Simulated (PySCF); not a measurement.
## Spin–spin coupling calculation, with input and output: C₅H₃F₂O₂ (charge −1)

System: C₅H₃F₂O₂, charge −1, SMILES [O-]c1occc1C(F)F.
Method: PBE0/6-31++G** indirect spin-spin coupling, non-relativistic, gas phase (PySCF 2.14.0).

The geometry comes from this level: GFN2-xTB. It belongs to a series of runs on one base structure; here: PBE0/6-31++G**; grid level 1. Figures and captions count atoms from 1; the log counts them from 0 in places.

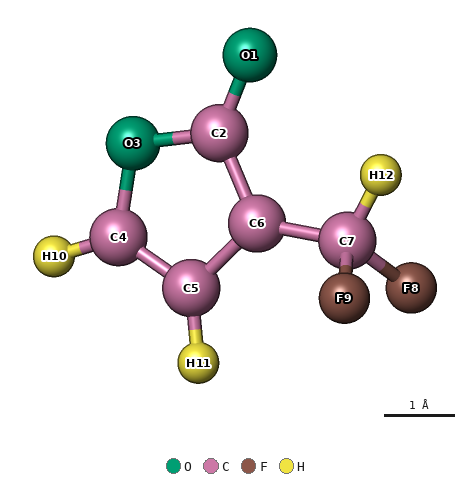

**Figure 1.** The structure as given in the input (ball-and-stick view, seen at a tilt; atoms are numbered from 1 in the order of the input).

### Input
```
{"job": {"kind": "j", "xc": "PBE0", "basis": "6-31++G**", "grid": 1}, "charge": -1, "multiplicity": 1}
O      0.062649     1.497905     1.927810
C      0.418595     0.928929     0.890768
O      1.639687     1.220324     0.295820
C      1.751174     0.439886    -0.827306
C      0.660860    -0.341304    -0.984840
C     -0.211644    -0.051906     0.099494
C     -1.516185    -0.607506     0.413162
F     -1.534279    -1.989048     0.591079
F     -2.474826    -0.442275    -0.583504
H      2.651281     0.552712    -1.402129
H      0.481720    -1.046153    -1.776059
H     -1.927836    -0.162249     1.329678
```

The first line tells a small driver script what to run in PySCF; the rest is the geometry in Å.

Command:
```bash
OMP_NUM_THREADS=1 python <driver script> task.json out
```

### The program's output
```
final grid: 54280 points
cycle   1  E = -541.7558854981  dE =  1.720e+00  |g| = 1.032e+00  |ddm| = 7.043e+00
cycle   2  E = -541.2900089191  dE =  4.659e-01  |g| = 1.844e+00  |ddm| = 4.273e+01
cycle   3  E = -541.9453531138  dE = -6.553e-01  |g| = 3.379e-01  |ddm| = 3.999e+01
cycle   4  E = -541.9687725829  dE = -2.342e-02  |g| = 8.452e-02  |ddm| = 1.837e+00
cycle   5  E = -541.9699107747  dE = -1.138e-03  |g| = 3.074e-02  |ddm| = 5.161e-01
cycle   6  E = -541.9701013611  dE = -1.906e-04  |g| = 1.022e-02  |ddm| = 1.389e-01
cycle   7  E = -541.9701222822  dE = -2.092e-05  |g| = 3.424e-03  |ddm| = 3.480e-02
cycle   8  E = -541.9701252435  dE = -2.961e-06  |g| = 7.239e-04  |ddm| = 1.970e-02
cycle   9  E = -541.9701253677  dE = -1.242e-07  |g| = 1.766e-04  |ddm| = 6.492e-03
cycle  10  E = -541.9701253751  dE = -7.397e-09  |g| = 7.472e-05  |ddm| = 1.197e-03
cycle  11  E = -541.9701253764  dE = -1.304e-09  |g| = 2.927e-05  |ddm| = 5.554e-04
cycle  12  E = -541.9701253766  dE = -1.750e-10  |g| = 1.250e-05  |ddm| = 1.448e-04
converged SCF energy = -541.9701253766

Indirect spin-spin couplings (Hz)
  i      j    bonds     total        FC       PSO       DSO        SD
  0 O    7 F    4     -2.545    -3.485     0.348     0.082     0.511
  0 O    8 F    4     -2.524    -3.463     0.340     0.082     0.517
  0 O    9 H    4      0.540     0.301    -0.025     0.263         -
  0 O   10 H    4     -0.264    -0.522     0.006     0.252         -
  1 C    7 F    3      9.887     9.444     1.862    -0.076    -1.343
  1 C    8 F    3      9.923     9.479     1.860    -0.076    -1.340
  1 C    9 H    3      5.766     6.032     0.265    -0.531         -
  1 C   10 H    3      5.769     6.002     0.179    -0.412         -
  1 C   11 H    3      1.388     1.507    -0.490     0.370         -
  2 O    7 F    4      0.626     0.839    -0.342     0.125     0.004
  2 O    8 F    4      0.609     0.825    -0.343     0.125     0.002
  2 O    9 H    2    -14.447   -14.803     0.223     0.133         -
  2 O   10 H    3      0.075    -0.399     0.167     0.306         -
  3 C    7 F    4      4.332     5.275    -0.431    -0.190    -0.322
  3 C    8 F    4      4.283     5.226    -0.429    -0.190    -0.324
  3 C    9 H    1    194.957   193.631     0.243     1.083         -
  3 C   10 H    2      3.514     4.854    -0.972    -0.368         -
  3 C   11 H    4     -0.430    -0.381     0.288    -0.338         -
  4 C    7 F    3     -3.241    -2.506    -0.815     0.053     0.027
  4 C    8 F    3     -3.206    -2.472    -0.817     0.054     0.029
  4 C    9 H    2      4.816     6.044    -0.742    -0.486         -
  4 C   10 H    1    164.913   163.581     0.263     1.069         -
  4 C   11 H    3      3.810     3.900     0.294    -0.384         -
  5 C    7 F    2     23.234    24.204    -2.197     0.158     1.068
  5 C    8 F    2     23.268    24.264    -2.216     0.158     1.062
  5 C    9 H    3      1.978     2.235     0.233    -0.491         -
  5 C   10 H    2      0.431     1.031    -0.443    -0.157         -
  5 C   11 H    2      2.181     2.463    -0.466     0.184         -
  6 C    7 F    1   -202.550  -214.334    -1.122     1.150    11.756
  6 C    8 F    1   -202.467  -214.203    -1.155     1.150    11.740
  6 C    9 H    4      0.394     0.423     0.285    -0.315         -
  6 C   10 H    3      1.225     1.234    -0.075     0.066         -
  6 C   11 H    1    195.018   194.114    -0.612     1.515         -
  7 F    8 F    2    276.913   189.923    28.996    -0.081    58.076
  7 F    9 H    5     -3.665    -2.756     0.384    -0.934    -0.360
  7 F   11 H    2     53.997    57.104     0.446    -0.467    -3.087
  8 F    9 H    5     -3.635    -2.727     0.386    -0.933    -0.359
  8 F   11 H    2     53.875    56.970     0.455    -0.469    -3.082
  9 H   10 H    3      3.037     3.568     0.551    -1.081         -
  9 H   11 H    5      0.212     0.674     1.007    -1.469         -
 10 H   11 H    4     -1.015    -0.451     1.175    -1.739         -
```

### Key numbers

| quantity | value |
| --- | --- |
| outcome | converged |
| total energy | −541.970125 hartree |
| HOMO | −0.65 eV |
| LUMO | 2.97 eV |
| hardware | 1 CPU thread, shared host |
| wall time | 25 s |
| peak memory | 0.83 GiB |

### Remarks

Settings chosen away from the usual ones: PBE0/6-31++G**; grid level 1.

Hardware used: one thread of Arm Neoverse V1. The machine was shared with other jobs.
